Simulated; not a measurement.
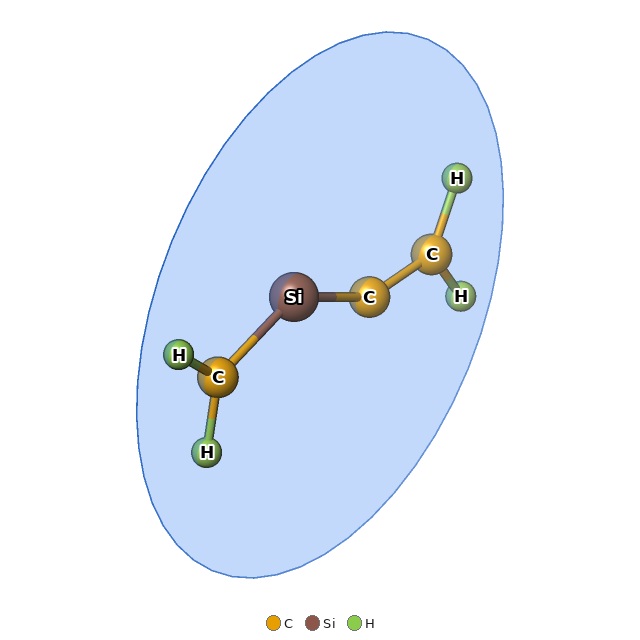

All proper rotation axes (lines) and mirror planes (discs) of the structure are drawn in. Atoms fade into the background with distance from the viewer. The computed structure is the end point of a PBE0-D4/def2-TZVP optimisation. No frequency run is at hand to confirm it as a minimum.

Name the symmetry elements and the point group.

Answer. It has 1 mirror plane. Point group Cs. The group has 2 operations. The geometry is achiral, and symmetry allows a dipole moment.

Run time: the PBE0-D4/def2-TZVP run behind this (8 atoms in its input) took 25 s on 2 threads of Arm Neoverse V1. The host was shared with other jobs. The program was a development build.
